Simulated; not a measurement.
# Dopants and impurities in SiC

Foreign atoms in SiC (F4̄3m): Na on a Si site (Na_Si); Pt on a Si site (Pt_Si); Ta on a Si site (Ta_Si); Ge on a Si site (Ge_Si); Zr on a Si site (Zr_Si); P on a Si site (P_Si). All were run with r²SCAN. Each line is the lowest formation energy of one defect, its slope the charge, its dots the transition levels. Chemical potentials are those of the pure elements.

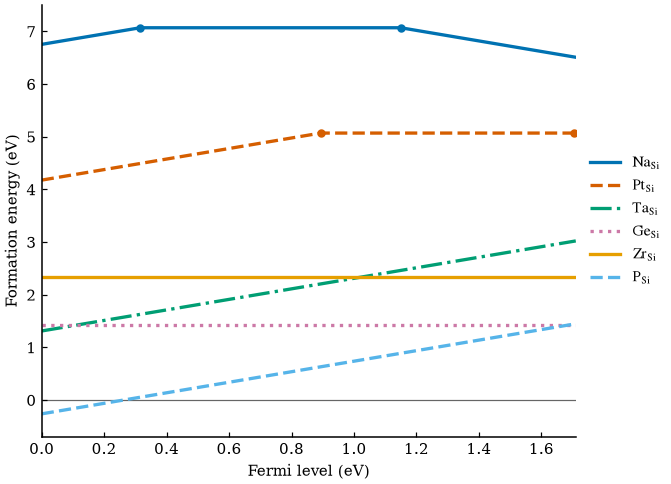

Ta_Si and P_Si are donors for every position of the Fermi level in the gap. Na_Si can act either way, depending on the Fermi level.

| defect | charge states | transition levels above the valence edge (eV) |
| --- | --- | --- |
| Na_Si | +1 to −1 | +1/0 at 0.32 and 0/−1 at 1.15 |
| Pt_Si | +1 to −1 | +1/0 at 0.89 and 0/−1 at 1.71 |
| Ta_Si | +1 to 0 | none, +1 throughout |
| Ge_Si | 0 to −1 | none, 0 throughout |
| Zr_Si | 0 to −1 | none, 0 throughout |
| P_Si | +1 to 0 | none, +1 throughout |

Charged states carry finite-size corrections of up to 0.60 eV. Levels within about 0.2 eV of a band edge can't be told from shallow ones in a cell of 54 atoms. The gap is 1.71 eV in r²SCAN, as a rule still less than the measured one. Compounds of the foreign elements can set lower chemical potentials, which raises each defect's energy by an amount of its own and leaves its levels alone; so compare slopes and levels rather than heights.

Values given without a source come from calculations.

Wall times in the study that this comes from, which may hold more runs than are used here, on shared hosts:

| run | level | formula | atoms | charge | k-mesh | cutoff | hardware | runs | wall time |
| --- | --- | --- | --- | --- | --- | --- | --- | --- | --- |
| relaxation of atoms | r2SCAN, spin-polarised | NaSi26C27; Si26PtC27 | 54 | -2 to +1 | 2×2×2 | 500 eV | 4 threads of Arm Neoverse V2 | 8 | 4.6 to 9.9 min each |
| relaxation of atoms | r2SCAN | NaSi26C27; SiC; Si26PtC27 | 2 to 54 | -1 to +1 | 2×2×2 to 6×6×6 | 500 eV | 4 threads of Arm Neoverse V2 | 5 | 0.92 s to 2.8 min each |
| SCF and fields at the nuclei, from a saved state | r2SCAN, spin-polarised | NaSi26C27; Si26PtC27 | 54 | -2 to +1 | 2×2×2 | 500 eV | 4 threads of Arm Neoverse V2 | 8 | 43 to 84 s each |
| SCF, from a saved state | r2SCAN, spin-polarised | NaSi26C27 | 54 | 0 | 2×2×2 | 500 eV | 4 threads of Arm Neoverse V2 | 5 | 79 s to 2.3 min each |
| SCF, from a saved state | r2SCAN | NaSi26C27; Si26PtC27 | 54 | -1 to +1 | 2×2×2 | 500 eV | 4 threads of Arm Neoverse V2 | 5 | 18 to 33 s each |
| SCF and bands | r2SCAN | SiC | 2 | 0 | 6×6×6 | 500 eV | 4 threads of Arm Neoverse V2 | 2 | 1.5 to 1.6 s each |
| place-levels (post-processing) | r2SCAN | NaSi26C27; Si26PtC27 | 54 | 0 | – | – | 4 threads of Arm Neoverse V2 | 2 | 0.32 to 0.62 s each |
| relaxation of atoms | r2SCAN | various | 2 to 54 | -1 to +1 | 2×2×2 to 6×6×6 | 500 eV | 4 threads of Arm Neoverse V1 | 10 | 1.1 s to 3.8 min each |
| relaxation of atoms | r2SCAN, spin-polarised | various | 54 | -1 to +1 | 2×2×2 | 500 eV | 4 threads of Arm Neoverse V1 | 8 | 5.7 to 10 min each |
| SCF, from a saved state | r2SCAN | various | 54 | -1 to +1 | 2×2×2 | 500 eV | 4 threads of Arm Neoverse V1 | 10 | 24 to 39 s each |
| SCF, from a saved state | r2SCAN, spin-polarised | TaSi26C27; Si26PC27 | 54 | 0 | 2×2×2 | 500 eV | 4 threads of Arm Neoverse V1 | 6 | 62 s to 3.3 min each |
| SCF and fields at the nuclei, from a saved state | r2SCAN, spin-polarised | various | 54 | -1 to +1 | 2×2×2 | 500 eV | 4 threads of Arm Neoverse V1 | 8 | 53 to 61 s each |
| SCF and bands | r2SCAN | SiC | 2 | 0 | 6×6×6 | 500 eV | 4 threads of Arm Neoverse V1 | 4 | 1.8 to 1.9 s each |
| place-levels (post-processing) | r2SCAN | various | 54 | 0 | – | – | 4 threads of Arm Neoverse V1 | 4 | 0.32 to 0.43 s each |

Each time is that of one step. Some steps read the files of earlier runs, which need not all be listed here.
